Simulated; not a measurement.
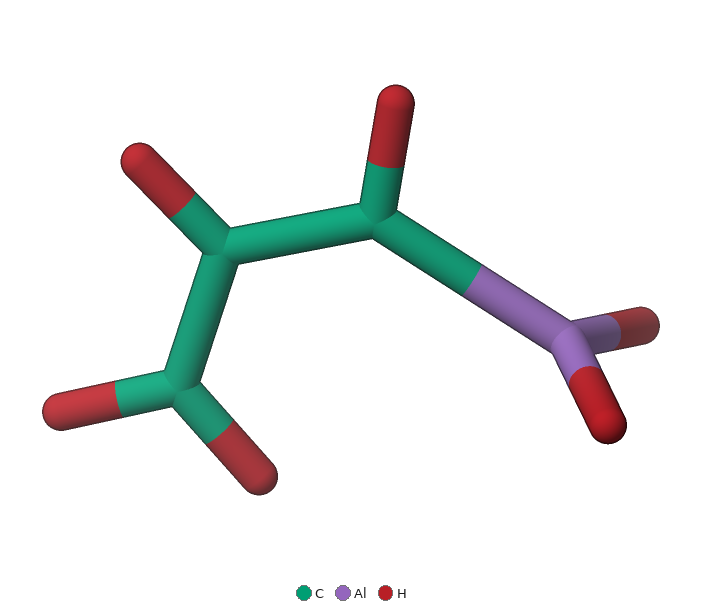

The species has charge +1 and is a spin singlet. The computed structure is the end point of a PBE0-D4/def2-TZVP optimisation. No frequency run is at hand to confirm it as a minimum. Properties computed with RKS r2SCAN-D4/def2-TZVPP.

Predict the main results.

The species is C₃H₆Al⁺.
- dispersion correction: −3.6 kJ/mol

Cost: the r2SCAN-D4/def2-TZVPP run behind this (10 atoms in its input) needed 6 s of wall time on 2 threads of Intel Xeon at 2.3 GHz. The host was shared, and the program was a development build.
